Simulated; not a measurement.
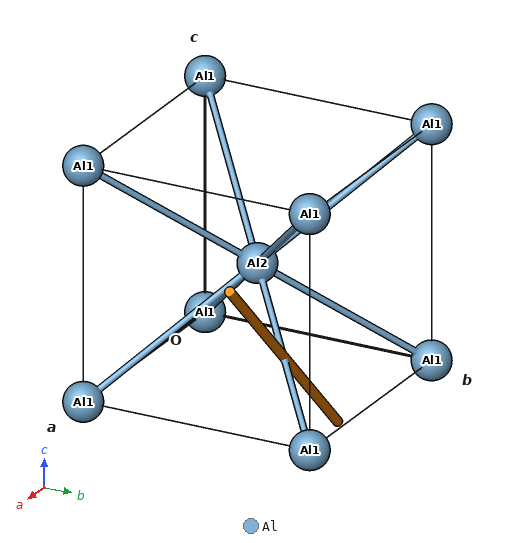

For Al, the input geometry of an electronic-structure calculation (not necessarily at equilibrium); the starting structure was generated, so it need not be a known form of this composition: the coloured rod is the axis of a symmetry operation of the crystal. Symmetry computed with spglib at a tolerance of 0.002 Å; standard conventional cell.

a = 3.229 Å, b = 3.229 Å, c = 3.229 Å, α = 90.00°, β = 90.00°, γ = 90.00°.

```
atom       x       y       z
 Al1  0.0000  0.0000  0.0000
 Al2  0.5000  0.5000  0.5000
```

Take the operation x, y, z → z+1/2, −y+3/2, x−1/2.

### What kind of operation is it, and where does it lie?

It is a 2-fold rotation, about the line along [1 0 1] through (3/4, 3/4, 1/4).

### Onto which atom does it carry each atom (up to whole multiples of a, b and c)?

Al1 → Al2, Al2 → Al1.

The HSE06 single point behind this took 68 s on 4 threads (processor not recorded). The program was a development build.
